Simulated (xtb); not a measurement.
# C3H4BFS (SMILES CSB1C=C1F) at GFN2-xTB

Wanted: a geometry optimisation of C3H4BFS. 

The calculation is run with xtb 6.7.1 later snapshot.

2 further runs of the same task are left out: 2 set aside as unsound or not needed.

## Step 1: The structure to begin with

The species is C3H4BFS (10 atoms), meant as a singlet with charge 0. SMILES: `CSB1C=C1F`. All atoms were displaced at random from a relaxed shape. The run starts from this shape.

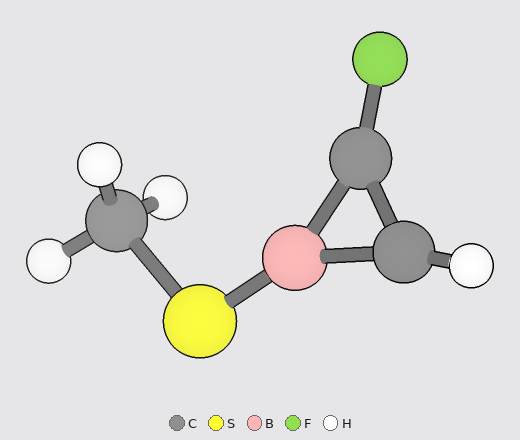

The structure, seen from a chosen angle (carbon grey, sulfur yellow, boron pink, fluorine green, hydrogen white).

## Step 2: A structure relaxation at GFN2-xTB

Contents of .CHRG:

```
0
```

Contents of .UHF:

```
0
```

Contents of struc.xyz:

```xyz
10

C     -0.171580    -1.069030     1.713810
S      0.595160    -1.471410     0.046800
B      0.353820    -0.128040    -0.780190
C      0.557410     0.765300    -2.141460
C     -0.154040     1.367800    -1.017510
F     -0.809930     2.479560    -0.652800
H      0.332000    -0.176390     2.120070
H     -1.233400    -0.985310     1.404320
H     -0.045110    -1.986100     2.337400
H      0.733050     1.113760    -3.078070
```

The run is started by

```
xtb struc.xyz --opt crude | tee struc.out
```

What it wrote:

```text
* xtb version 6.7.1
[...]
          :  # basis functions                  34          :
[...]
          :  # electrons                        32          :
[...]
          :  Hamiltonian                  GFN2-xTB          :
[...]
          :  net charge                          0          :
          :  unpaired electrons                  0          :
[...]
   *** convergence criteria satisfied after 13 iterations ***
[...]
   *** GEOMETRY OPTIMIZATION CONVERGED AFTER 6 ITERATIONS ***
[...]
   *** convergence criteria satisfied after 3 iterations ***
[...]
         ::                     SUMMARY                     ::
         :::::::::::::::::::::::::::::::::::::::::::::::::::::
         :: total energy             -17.596947917272 Eh    ::
         :: gradient norm              0.002953644565 Eh/a0 ::
         :: HOMO-LUMO gap              4.030080478868 eV    ::
         ::.................................................::
         :: SCC energy               -17.787567646250 Eh    ::
         :: -> isotropic ES            0.036189716808 Eh    ::
         :: -> anisotropic ES          0.001383492916 Eh    ::
         :: -> anisotropic XC          0.004150807939 Eh    ::
         :: -> dispersion             -0.005663400860 Eh    ::
         :: repulsion energy           0.190619728978 Eh    ::
         :: add. restraining           0.000000000000 Eh    ::
         :: total charge               0.000000000000 e     ::
         :::::::::::::::::::::::::::::::::::::::::::::::::::::
[...]
        16        2.0000           -0.3812142             -10.3734 (HOMO)
        17                         -0.2331114              -6.3433 (LUMO)
[...]
     #   Z          covCN         q      C6AA      α(0)
     1   6          3.743    -0.064    21.801     6.661
     2  16          1.870    -0.192   149.182    20.557
     3   5          2.712     0.238    17.864     7.087
     4   6          2.812    -0.120    31.034     9.127
     5   6          2.670     0.102    25.720     8.298
     6   9          0.784    -0.201    11.244     3.961
     7   1          0.925     0.057     2.230     2.335
     8   1          0.925     0.058     2.227     2.334
     9   1          0.925     0.066     2.135     2.285
    10   1          0.927     0.055     2.256     2.349
[...]
molecular dipole:
                 x           y           z       tot (Debye)
 q only:        0.085      -0.450       0.288
   full:       -0.111       0.064       0.226       0.660
molecular quadrupole (traceless):
[...]
          | TOTAL ENERGY              -17.596947917272 Eh   |
          | GRADIENT NORM               0.002953644565 Eh/α |
          | HOMO-LUMO GAP               4.030080478868 eV   |
           -------------------------------------------------
[...]
```

Standard error:

```text
normal termination of xtb
```

It also wrote xtbopt.xyz:

```text
10
 energy: -17.596947917272 gnorm: 0.002953644565 xtb: 6.7.1
C           -0.17605406669402       -1.10486879165887        1.66034866388807
S            0.64496626439666       -1.52422268251280        0.07686792926441
B            0.37763773650241       -0.04328401680406       -0.83546311745281
C            0.48574353793672        0.81247508078954       -2.07091990244985
C           -0.16178758783958        1.32987512123754       -1.00986166183536
F           -0.78484166021566        2.46158326423175       -0.69295826784982
H            0.28879041736317       -0.22260788983151        2.08841335570281
H           -1.23071913401378       -0.93041320939529        1.48545363440396
H           -0.04133294557362       -1.95509505655672        2.32013935792575
H            0.75497743813771        1.08669818050038       -3.06964999159714
```

Wall time 0.046 s (1 thread of Arm Neoverse V2, shared host).

The path in brief:

| step | energy from the first frame kept (eV) |
| --- | --- |
| 0 | 0.0000 |
| 1 | -1.0429 |
| 2 | -1.2132 |
| 3 | -1.2465 |
| 4 | -1.2552 |
| 5 | -1.2593 |

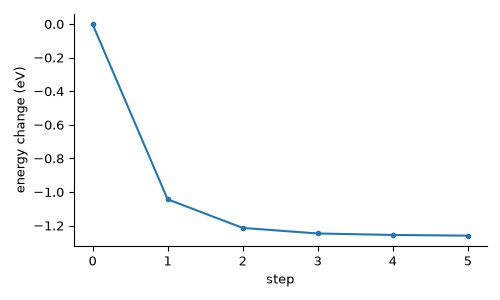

Energy along the run.

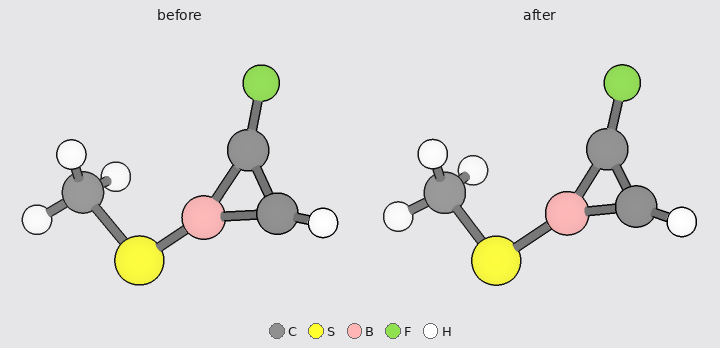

Before and after, at one scale.

After the run. Bond lengths: C1–S2 1.832 Å, S2–B3 1.760 Å, B3–C4 1.507 Å, B3–C5 1.486 Å, C4–C5 1.346 Å, C5–F6 1.330 Å, C1–H7 1.085 Å, C1–H8 1.083 Å, C1–H9 1.085 Å, C4–H10 1.070 Å. Some angles: C1–S2–B3 100.8°, S2–B3–C4 153.1°, S2–B3–C5 153.4°, C4–B3–C5 53.5°, B3–C4–C5 62.5°, B3–C5–C4 64.1°, B3–C5–F6 158.2°, C4–C5–F6 137.7°, S2–C1–H7 109.6°, S2–C1–H8 109.5°.

## Step 3: Results

At GFN2-xTB:

```
                      quantity          value
       total energy at the end   -17.59695 Eh
                 dipole moment         0.66 D
                   HOMO energy      -10.37 eV
                   LUMO energy       -6.34 eV
                 HOMO–LUMO gap        4.03 eV
             dispersion energy  -14.87 kJ/mol
mean polarisability (D4 model)     65.0 bohr³
```

At the final geometry: Bond lengths: C1–S2 1.832 Å, S2–B3 1.760 Å, B3–C4 1.507 Å, B3–C5 1.486 Å, C4–C5 1.346 Å, C5–F6 1.330 Å, C1–H7 1.085 Å, C1–H8 1.083 Å, C1–H9 1.085 Å, C4–H10 1.070 Å. Some angles: C1–S2–B3 100.8°, S2–B3–C4 153.1°, S2–B3–C5 153.4°, C4–B3–C5 53.5°, B3–C4–C5 62.5°, B3–C5–C4 64.1°, B3–C5–F6 158.2°, C4–C5–F6 137.7°, S2–C1–H7 109.6°, S2–C1–H8 109.5°. The optimisation took 6 steps and changed the energy by -1.259 eV.
